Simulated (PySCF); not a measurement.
**C3H7F2Si2 (SMILES C=C[Si]([SiH3])C(F)F) (doublet): density, localisation and related maps**

```csv
atom,x (Å),y (Å),z (Å)
C,-1.2628,-2.2212,0.4449
C,-1.2725,-0.8994,0.6382
Si,0.2162,0.2083,0.4556
Si,2.0818,-0.0443,-0.8642
C,-0.5733,1.9850,0.2294
F,-1.1730,2.4300,1.3690
F,0.4215,2.8810,-0.0491
H,-2.1333,-2.8336,0.6148
H,-0.3847,-2.7364,0.0926
H,-2.1884,-0.4487,1.0099
H,1.9379,0.2133,-2.3039
H,3.1509,0.8236,-0.3650
H,2.4968,-1.4434,-0.7190
H,-1.3179,2.0854,-0.5753
```

Geometry: GFN2-xTB.

The calculation used UKS B3LYP, pcH-1 on C F H Si, non-relativistic, mean-field spin-orbit, GIAO in PySCF 2.14.0, density-fitted response routines.

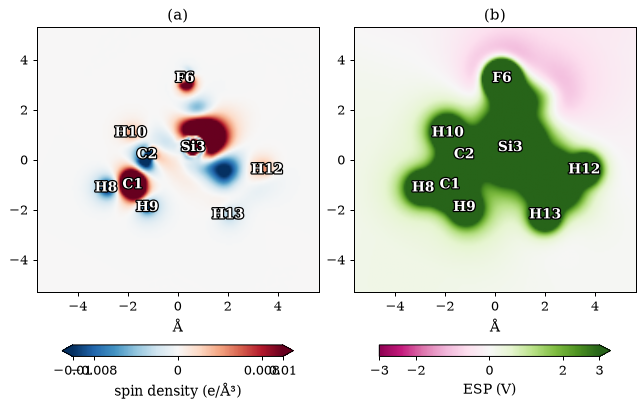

Figure 1. (a) spin density (α minus β); (b) molecular electrostatic potential on the plane of atoms Si3, C2 and H10.

What does the map show?

Answer. The plane passes through C, Si, F and H nuclei. The unpaired spin (1 electron) lies mostly on Si3 (about 0.7), C1 (about 0.2) and Si4 (about 0.1), in electrons by Hirshfeld's partition. In this plane, outside the dense part of the molecule, the potential is most negative (−1.1 V) near F6.

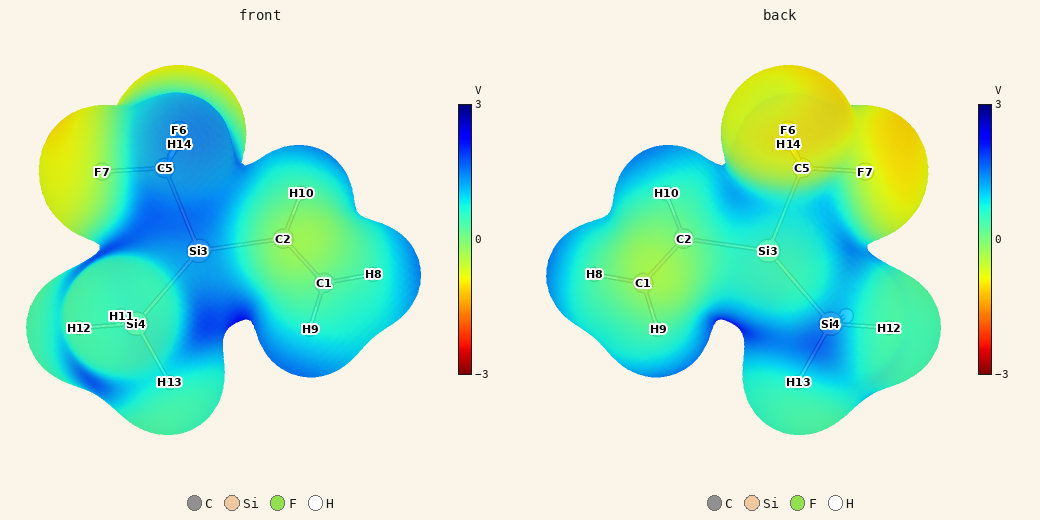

Figure 2. The electrostatic potential painted on the density surface at 0.004 e/bohr³, seen from the front and from behind; the colour scale runs from red (negative) to blue (positive).

Which sites attract a positive test charge, and which a negative one?

Answer. A positive charge is drawn to the negative regions and a negative charge to the positive ones. The most negative region (about −1.1 V) lies over F6 and F7, the most positive (about +2.1 V) over Si3.

Run time: the PySCF run behind this (14 atoms in its input) needed 2.1 min of wall time on one thread of Arm Neoverse N1, with a peak memory of 0.93 GiB. The host was shared, so the time is rough.
